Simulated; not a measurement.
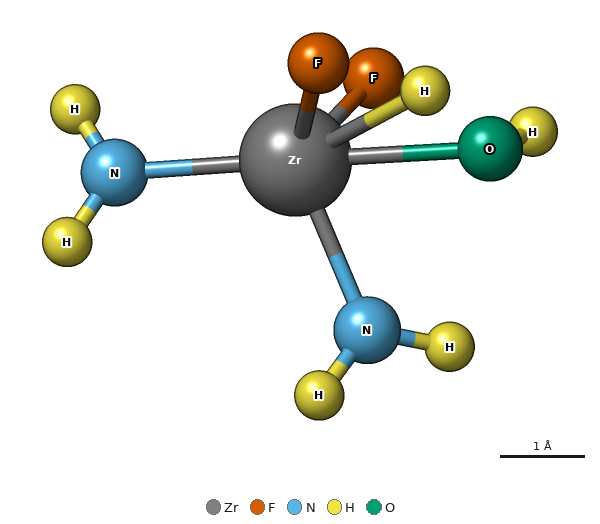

The starting structure (ball-and-stick view, seen at a tilt). Sticks mark near contacts.

**Run report: ZrN2H6OF2, geometry relaxation (part 1 of 2)**

- system: ZrN2H6OF2
- method: RKS PBE/def2-SVP

The input holds or restrains some coordinates. It belongs to a series of runs on one base structure; here: pulled along the bonds that form and break, towards end B.

The input:
```yaml
crystal:
  periodic: [false, false, false]
  atoms:
    - { symbol: Zr, position_ang: [0.0, 0.0, 0.0] }
    - { symbol: F, position_ang: [0.0, 0.0, 2.33] }
    - { symbol: "N", position_ang: [2.084, 0.0, -0.7359] }
    - { symbol: H, position_ang: [2.5823, -0.918, -0.9166] }
    - { symbol: H, position_ang: [2.5853, 0.918, -0.9082] }
    - { symbol: "N", position_ang: [-1.0409, 1.8034, -0.7359] }
    - { symbol: H, position_ang: [-2.061, 1.7482, -1.0186] }
    - { symbol: H, position_ang: [-0.5204, 2.7241, -0.8065] }
    - { symbol: F, position_ang: [-0.9326, -1.6157, -0.6593] }
    - { symbol: O, position_ang: [-2.2491, 0.0072, 0.7473] }
    - { symbol: H, position_ang: [-2.796, -0.6214, 0.1765] }
    - { symbol: H, position_ang: [-1.3253, 0.0042, 1.9476] }
basis:
  gaussian: { orbitals: def2-SVP }
hamiltonian:
  xc: pbe
relax:
  f_tol: 0.15
  max_steps: 25
  restrain:
    - { distance: [0, 9], at: 2.07, k: 30.0 }
    - { distance: [11, 1], at: 0.92, k: 30.0 }
    - { distance: [0, 1], at: 3.18, k: 30.0 }
    - { distance: [11, 9], at: 2.21, k: 30.0 }
output:
  orbitals: {}
```

Launched with:
```bash
dft run input.yaml --threads 4 --pin off --max-ram 5120MiB --backend cpu --events-out ev --progress --plain --runs-dir out
```

What the program printed:
```
The last accepted step is kept in [file] (removed where the run ends without a failure and the disk answers)
Engine: dft, aarch64-unknown-linux-gnu
Functional definition: PBE
  parameter kappa = 0.804
  parameter beta = 0.06672455060314922
  exchange = pbe_x(kappa = kappa, mu = beta*pi^2/3)
  correlation = pbe_c(beta = beta)
1409 factors; their error is unknown
mean field evaluation 1: about -11798.0419 eV, gradient 1.1e2 eV
mean field evaluation 2: about -11379.2639 eV, gradient 3.4e2 eV
mean field evaluation 4: about -11819.7299 eV, gradient 4.9e1 eV
mean field evaluation 8: about -11824.0294 eV, gradient 1.1e0 eV
mean field evaluation 16: about -11823.9756 eV, gradient 1.2e-2 eV
mean field -11823.97564113 eV, -434.5230902329 hartree, gradient 1.3e-5 eV, S^2 0.000000; 0 other end points of the search recorded, 0 dependent functions left out
the calculation of the forces begins
reference -11823.97573095 eV, -434.5230935338 hartree; 29, 29 occupied and 102, 102 virtual orbitals, 1409 factors
relax step   1: F+E_penalty+E_count = -11823.97564113 eV  Δ(F+E_penalty+E_count) = +0.000e0 eV  max|allowed force component| = 2.375e0 eV/Å  E_restraint = 22.60582988 eV  max|allowed force component, restraints' pulls added| = 2.586e1 eV/Å  Δτ_max = 0.0000 Å  (34 SCF iters, accepted)
  distance Zr 0 - O 9 = 2.3700 Å
  distance H 11 - F 1 = 1.3794 Å
  distance Zr 0 - F 1 = 2.3300 Å
  distance H 11 - O 9 = 1.5146 Å
these checks for a lower state are left out or cut short: starts, cluster_reference, orbital_swaps, neighbouring_geometries, increment
1409 factors; their error is unknown
mean field -11824.24015784 eV, -434.5328110429 hartree, gradient 1.5e-5 eV, S^2 0.000000; 0 other end points of the search recorded, 0 dependent functions left out
[... from here on the field's lines of each further geometry are left out, up to the last ...]
relax step   2: F+E_penalty+E_count = -11824.24015784 eV  Δ(F+E_penalty+E_count) = -2.645e-1 eV  max|allowed force component| = 3.167e0 eV/Å  E_restraint = 8.62648795 eV  max|allowed force component, restraints' pulls added| = 1.664e1 eV/Å  Δτ_max = 0.1929 Å  (38 SCF iters, accepted)
relax step   3: F+E_penalty+E_count = -11824.51322084 eV  Δ(F+E_penalty+E_count) = -2.731e-1 eV  max|allowed force component| = 1.625e0 eV/Å  E_restraint = 1.98334595 eV  max|allowed force component, restraints' pulls added| = 6.931e0 eV/Å  Δτ_max = 0.1918 Å  (38 SCF iters, accepted)
relax step   4: F+E_penalty+E_count = -11824.98236530 eV  Δ(F+E_penalty+E_count) = -4.691e-1 eV  max|allowed force component| = 2.003e0 eV/Å  E_restraint = 0.06756277 eV  max|allowed force component, restraints' pulls added| = 2.056e0 eV/Å  Δτ_max = 0.1946 Å  (38 SCF iters, accepted)
relax step   5: F+E_penalty+E_count = -11825.40443174 eV  Δ(F+E_penalty+E_count) = -4.221e-1 eV  max|allowed force component| = 8.246e-1 eV/Å  E_restraint = 0.02583431 eV  max|allowed force component, restraints' pulls added| = 1.276e0 eV/Å  Δτ_max = 0.1922 Å  (37 SCF iters, accepted)
relax step   6: F+E_penalty+E_count = -11825.67492982 eV  Δ(F+E_penalty+E_count) = -2.705e-1 eV  max|allowed force component| = 6.237e-1 eV/Å  E_restraint = 0.01816201 eV  max|allowed force component, restraints' pulls added| = 9.888e-1 eV/Å  Δτ_max = 0.1950 Å  (37 SCF iters, accepted)
relax step   7: F+E_penalty+E_count = -11825.86802805 eV  Δ(F+E_penalty+E_count) = -1.931e-1 eV  max|allowed force component| = 6.869e-1 eV/Å  E_restraint = 0.01046900 eV  max|allowed force component, restraints' pulls added| = 6.869e-1 eV/Å  Δτ_max = 0.1972 Å  (37 SCF iters, accepted)
relax step   8: F+E_penalty+E_count = -11826.04961213 eV  Δ(F+E_penalty+E_count) = -1.816e-1 eV  max|allowed force component| = 7.736e-1 eV/Å  E_restraint = 0.01022747 eV  max|allowed force component, restraints' pulls added| = 7.736e-1 eV/Å  Δτ_max = 0.1950 Å  (36 SCF iters, accepted)
relax step   9: F+E_penalty+E_count = -11826.21141543 eV  Δ(F+E_penalty+E_count) = -1.618e-1 eV  max|allowed force component| = 7.889e-1 eV/Å  E_restraint = 0.00951840 eV  max|allowed force component, restraints' pulls added| = 5.067e-1 eV/Å  Δτ_max = 0.1950 Å  (36 SCF iters, accepted)
relax step  10: F+E_penalty+E_count = -11826.34258579 eV  Δ(F+E_penalty+E_count) = -1.312e-1 eV  max|allowed force component| = 8.357e-1 eV/Å  E_restraint = 0.01032210 eV  max|allowed force component, restraints' pulls added| = 3.255e-1 eV/Å  Δτ_max = 0.1993 Å  (36 SCF iters, accepted)
relax step  11: F+E_penalty+E_count = -11826.43319179 eV  Δ(F+E_penalty+E_count) = -9.061e-2 eV  max|allowed force component| = 7.195e-1 eV/Å  E_restraint = 0.01238585 eV  max|allowed force component, restraints' pulls added| = 2.815e-1 eV/Å  Δτ_max = 0.1993 Å  (36 SCF iters, accepted)
relax step  12: F+E_penalty+E_count = -11826.48905554 eV  Δ(F+E_penalty+E_count) = -5.586e-2 eV  max|allowed force component| = 8.452e-1 eV/Å  E_restraint = 0.02307819 eV  max|allowed force component, restraints' pulls added| = 1.035e0 eV/Å  Δτ_max = 0.1949 Å  (31 SCF iters, accepted)
relax step  13: F+E_penalty+E_count = -11826.53590490 eV  Δ(F+E_penalty+E_count) = -4.685e-2 eV  max|allowed force component| = 8.042e-1 eV/Å  E_restraint = 0.02116312 eV  max|allowed force component, restraints' pulls added| = 6.649e-1 eV/Å  Δτ_max = 0.1960 Å  (29 SCF iters, accepted)
relax step  14: F+E_penalty+E_count = -11826.58044401 eV  Δ(F+E_penalty+E_count) = -4.454e-2 eV  max|allowed force component| = 7.397e-1 eV/Å  E_restraint = 0.01877934 eV  max|allowed force component, restraints' pulls added| = 1.825e-1 eV/Å  Δτ_max = 0.1999 Å  (29 SCF iters, accepted)
relax step  15: F+E_penalty+E_count = -11826.60021966 eV  Δ(F+E_penalty+E_count) = -1.978e-2 eV  max|allowed force component| = 8.257e-1 eV/Å  E_restraint = 0.01823051 eV  max|allowed force component, restraints' pulls added| = 4.574e-1 eV/Å  Δτ_max = 0.1952 Å  (29 SCF iters, accepted)
relax step  16: F+E_penalty+E_count = -11826.62649798 eV  Δ(F+E_penalty+E_count) = -2.628e-2 eV  max|allowed force component| = 7.916e-1 eV/Å  E_restraint = 0.02026866 eV  max|allowed force component, restraints' pulls added| = 1.997e-1 eV/Å  Δτ_max = 0.2000 Å  (36 SCF iters, accepted)
relax step  17: F+E_penalty+E_count = -11826.62779671 eV  Δ(F+E_penalty+E_count) = -1.299e-3 eV  max|allowed force component| = 7.697e-1 eV/Å  E_restraint = 0.02051527 eV  max|allowed force component, restraints' pulls added| = 2.031e-1 eV/Å  Δτ_max = 0.0584 Å  (30 SCF iters, accepted)
relax step  18: F+E_penalty+E_count = -11826.62748127 eV  Δ(F+E_penalty+E_count) = +3.154e-4 eV  max|allowed force component| = 7.774e-1 eV/Å  E_restraint = 0.02717384 eV  max|allowed force component, restraints' pulls added| = 1.037e0 eV/Å  Δτ_max = 0.0758 Å  (31 SCF iters, rejected (line search))
relax step  19: F+E_penalty+E_count = -11826.63122097 eV  Δ(F+E_penalty+E_count) = -3.424e-3 eV  max|allowed force component| = 7.751e-1 eV/Å  E_restraint = 0.02043480 eV  max|allowed force component, restraints' pulls added| = 1.609e-1 eV/Å  Δτ_max = 0.0379 Å  (30 SCF iters, accepted)
the calculation of the forces begins
reference -11826.62845511 eV, -434.6205793486 hartree; 29, 29 occupied and 102, 102 virtual orbitals, 1409 factors
relax step  20: F+E_penalty+E_count = -11826.62836127 eV  Δ(F+E_penalty+E_count) = +2.860e-3 eV  max|allowed force component| = 7.653e-1 eV/Å  E_restraint = 0.01630451 eV  max|allowed force component, restraints' pulls added| = 1.315e-1 eV/Å  Δτ_max = 0.0961 Å  (29 SCF iters, accepted)
```

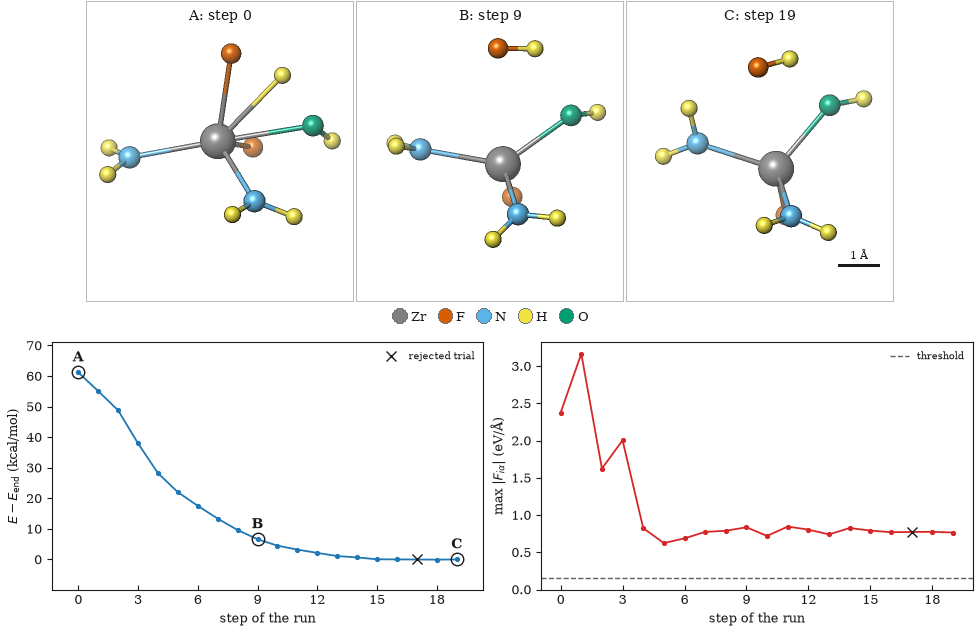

Frames of the restrained relaxation (ball-and-stick view, seen at a tilt) above the curves, on which the letters mark them (the first geometry is step 0 here and step 1 in the log).

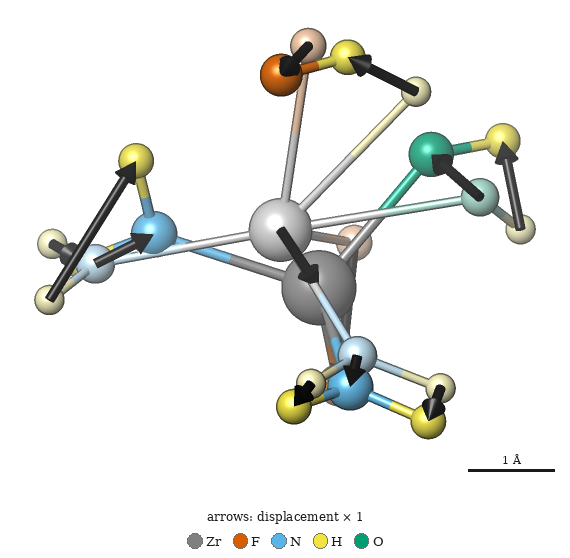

Start (faint) and end (solid) with the displacements as black arrows, at true length (ball-and-stick view, seen at a tilt). The two geometries are laid on each other by the best rigid fit. The largest move after the best rigid fit is that of H5, 1.94 Å. By element the largest moves are H 1.94 Å, F 1.67 Å, O 1.02 Å, Zr 0.87 Å, N 0.77 Å. Among the contacts that change: Zr1–F2 2.330 → 3.176 Å, Zr1–H12 2.356 → 3.081 Å, F2–H12 1.379 → 0.933 Å, Zr1–O10 2.370 → 2.043 Å. New bonds form: F2–H12 (1.38 → 0.93 Å). Bonds break: Zr1–F2 (2.33 → 3.18 Å), Zr1–H12 (2.36 → 3.08 Å). Among the angles that change: N3–Zr1–O10 178.9° → 112.3°, N6–Zr1–O10 69.8° → 112.2°, F9–Zr1–O10 70.1° → 108.2°. After 19 geometry steps the energy has fallen by 61.2 kcal/mol. The largest force component goes from 2.4 to 0.77 eV/Å. The line search rejected the trial step at point 17 (counted from 0) and went back. (Atoms are counted from 1 in the order of the input.)

```
  distance Zr 0 - O 9 = 2.0429 Å
  distance H 11 - F 1 = 0.9328 Å
  distance Zr 0 - F 1 = 3.1757 Å
  distance H 11 - O 9 = 2.1969 Å
1409 factors; their error is unknown
mean field -11826.62836127 eV, -434.6205759001 hartree, gradient 1.6e-5 eV, S^2 0.000000; 1 other end points of the search recorded, 0 dependent functions left out
the calculation of the forces begins
reference -11826.62845511 eV, -434.6205793486 hartree; 29, 29 occupied and 102, 102 virtual orbitals, 1409 factors
Total energy: -11826.62845511 eV, -434.6205793486 hartree
Atom 0 at    -0.538418    -0.063189    -0.686432 Å, force    -0.499900    -0.165710     0.765338 eV/Å
Atom 1 at     0.258751     0.816854     2.258889 Å, force     0.411565     0.285349    -0.190932 eV/Å
Atom 2 at     1.450223    -0.176063    -0.308895 Å, force     0.018812    -0.006685    -0.005829 eV/Å
Atom 3 at     2.228194    -0.508590    -0.887337 Å, force     0.034844    -0.000078    -0.015651 eV/Å
Atom 4 at     1.778186    -0.001813     0.649564 Å, force     0.031023     0.005765     0.027043 eV/Å
Atom 5 at    -0.980047     1.897016    -1.106330 Å, force    -0.028016    -0.080862     0.057389 eV/Å
Atom 6 at    -1.925235     2.268374    -1.270191 Å, force     0.033757    -0.023615    -0.002570 eV/Å
Atom 7 at    -0.327908     2.689867    -1.118801 Å, force    -0.008765    -0.029113     0.017195 eV/Å
Atom 8 at    -0.961372    -1.075845    -2.270660 Å, force    -0.006862    -0.029620    -0.032023 eV/Å
Atom 9 at    -1.662690    -0.793259     0.855132 Å, force     0.662109     0.530892    -0.420380 eV/Å
Atom 10 at    -2.489627    -1.295364     0.931921 Å, force     0.001762     0.026158     0.011398 eV/Å
Atom 11 at    -0.503757     0.292011     2.373541 Å, force    -0.650329    -0.512480    -0.210977 eV/Å
Dipole moment:    -0.138705     0.049692     0.254522 e Å
```

Trajectory as extended XYZ (Å, eV, eV/Å), 18 of the 20 frames kept, from step=1 to step=20:
```
12
Properties=species:S:1:pos:R:3:forces:R:3 step=1 energy=-11823.97564
Zr    0.0000    0.0000    0.0000   -2.1930   1.0858  -0.7089
F     0.0000    0.0000    2.3300   -2.2439   0.1543  -2.3746
N     2.0840    0.0000   -0.7359   -1.9600   0.0393   0.8674
H     2.5823   -0.9180   -0.9166   -0.0406   1.5868  -0.0263
H     2.5853    0.9180   -0.9082   -0.0155  -1.6032  -0.0199
N    -1.0409    1.8034   -0.7359    2.0003  -1.2904   0.4541
H    -2.0610    1.7482   -1.0186    1.4515   0.5617   0.5878
H    -0.5204    2.7241   -0.8065   -1.1433  -0.8828  -0.3821
F    -0.9326   -1.6157   -0.6593    1.4501   0.6340  -0.0504
O    -2.2491    0.0072    0.7473    1.6648   0.4226   1.1980
H    -2.7960   -0.6214    0.1765    1.1362   0.0411   1.6559
H    -1.3253    0.0042    1.9476   -0.1067  -0.7493  -1.2009
12
Properties=species:S:1:pos:R:3:forces:R:3 step=2 energy=-11824.24016
Zr   -0.0901    0.0213   -0.1692   -1.1538   1.0557   0.8787
F    -0.0853    0.0024    2.4843   -3.1667   0.0933  -2.6079
N     2.0594    0.0006   -0.7268   -1.8457   0.0502   0.3789
H     2.5792   -0.8997   -0.9159   -0.0913   1.3820   0.0816
H     2.5830    0.8998   -0.9076   -0.0408  -1.3739   0.0725
N    -1.0242    1.7939   -0.7371    1.1725  -0.4050  -0.3469
H    -2.0431    1.7539   -1.0105    1.2347   0.5177   0.6065
H    -0.5301    2.7168   -0.8114   -0.7786  -0.5587  -0.3810
F    -0.9239   -1.6246   -0.6708    0.8223  -0.5414  -0.7816
O    -2.2237    0.0275    0.6344    1.4415   0.2675   0.8858
H    -2.7947   -0.6367    0.1832    0.5272  -0.2316   0.8084
H    -1.1803   -0.0052    2.0679    1.8786  -0.2557   0.4049
12
Properties=species:S:1:pos:R:3:forces:R:3 step=3 energy=-11824.51322
Zr   -0.1623    0.0379   -0.2885   -0.0268   0.4075   1.4413
F    -0.1592   -0.0022    2.5979   -0.5485   0.0703  -1.2205
N     2.0278    0.0017   -0.7270   -1.6248   0.0694   0.1235
H     2.5760   -0.8784   -0.9124   -0.1908   1.1379   0.1591
H     2.5809    0.8792   -0.9047   -0.1169  -1.1117   0.1371
N    -1.0108    1.7940   -0.7530    0.4359   0.5553  -0.8592
H    -2.0280    1.7641   -1.0006    0.8971   0.5190   0.5437
H    -0.5386    2.7148   -0.8197   -0.4497  -0.1534  -0.3830
F    -0.9136   -1.6454   -0.6927    0.4196  -1.2872  -1.0936
O    -2.1973    0.0403    0.5227    1.1463   0.3822   0.7126
H    -2.7947   -0.6477    0.1861    0.1665  -0.5190   0.3616
H    -1.0540   -0.0082    2.2123   -0.1079  -0.0703   0.0774
12
Properties=species:S:1:pos:R:3:forces:R:3 step=4 energy=-11824.98236
Zr   -0.2136    0.0210   -0.3828   -0.0078  -0.0235   0.7936
F    -0.2009   -0.0092    2.7321    1.6910   0.0324   0.0089
N     1.9077    0.0078   -0.7608   -0.3828   0.0398   0.1369
H     2.5179   -0.8326   -0.8754   -0.3267   0.5263   0.1198
H     2.5331    0.8376   -0.8715   -0.3080  -0.5219   0.1294
N    -0.9538    1.8251   -0.8803   -0.4016   0.3279  -0.4640
H    -2.0033    1.8436   -0.9332    1.0904   0.3582   0.2010
H    -0.5224    2.7575   -0.8860   -0.1393   0.0562  -0.3830
F    -0.8336   -1.7397   -0.8429    0.2738  -0.4069  -0.7359
O    -2.1175    0.0393    0.4685    0.1500  -0.3860   0.6539
H    -2.7322   -0.6940    0.2515    0.3645  -0.0006   0.3729
H    -1.0551   -0.0064    2.4012   -2.0034  -0.0017  -0.8336
```

Cost: the PBE/def2-SVP relaxation behind this (12 atoms in its input) took 40 s on 4 threads of Arm Neoverse V1, with a peak memory of 0.19 GiB. The host was shared with other jobs. The program was a development build.
